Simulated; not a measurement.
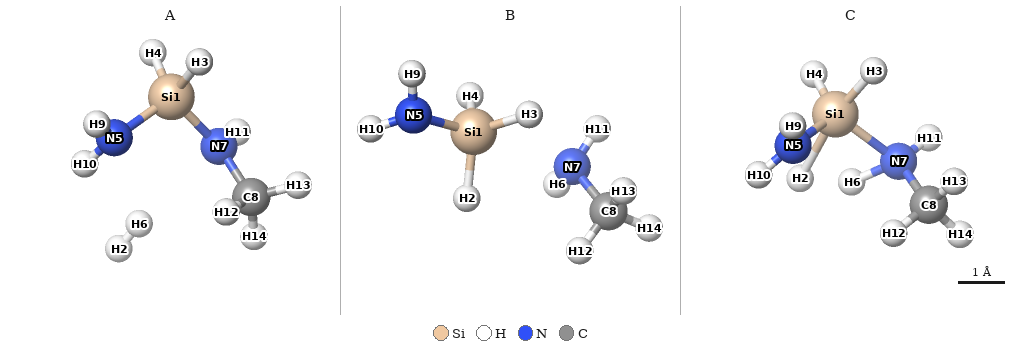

Three geometries of CH10N2Si: a saddle point and the two minima that it joins, in shuffled order. The picture is a ball-and-stick view, seen from a free direction. Sticks join atoms that are closer than about 1.2 times the sum of their covalent radii (a little more with hydrogen).

Stationary points at PBE0-D4/def2-TZVP, single-point energies with wB97X-V, wB97M-V, CCSD(T)/CBS (def2-TZVPP where no basis is named). The energies are electronic, without zero-point or thermal terms, and both ends are the minima reached downhill from the saddle, with any fragments still in contact. CCSD(T)/CBS stands for a frozen-core estimate: MP2 correlation extrapolated from def2-TZVPP and def2-QZVPP, CCSD(T) minus MP2 from the smaller set.

**Which frame is the transition state, what reaction does it lead through, and what barrier is to be expected?**

Frame C is the saddle point. Counted by bonded pieces, B holds CH₅N + SiH₅N and A holds CH₈N₂Si + H₂. From B over the saddle to A, bonds form: Si1–N7 (2.72 → 1.86 → 1.71 Å), H2–H6 (2.88 → 1.13 → 0.75 Å). Bonds break: Si1–H2 (1.48 → 1.91 → 4.13 Å), H6–N7 (1.01 → 1.22 → 2.66 Å). The saddle has one imaginary mode, 1334i cm⁻¹. With wB97X-V the barrier is 149.3 kJ/mol from B and 182.6 kJ/mol from A, and A lies 33.2 kJ/mol below B.

```csv
level,barrier from B (kJ/mol),barrier from A (kJ/mol),A less B (kJ/mol)
wB97X-V,149.3,182.6,−33.2
wB97M-V,146.3,179.9,−33.6
CCSD(T)/CBS,149.8,187.4,−37.6
```

Against CCSD(T)/CBS, wB97X-V comes closest on the barrier from B (−0.4 kJ/mol) and wB97M-V misses most (−3.5 kJ/mol).

Limits of the set-up: the start holds two separate molecules, 2.7 Å apart at their closest, whose relative position is a soft coordinate.

Wall-clock times with 14 atoms in the input, where recorded: wB97X-V/def2-TZVPP (3 runs), 4 to 4.2 s each; wB97M-V/def2-TZVPP (3 runs), 4.4 to 4.8 s each; PBE0-D4/def2-TZVP vibrational analysis (3 runs), 87 to 93 s each. They ran on 8 threads of Arm Neoverse V1. Launch command: `dft run in.yaml --threads 8 --pin off --events-out ev --progress --plain --max-ram 19148MiB`. Each time covers all that its run computed. The hosts were shared, and the program was a development build.
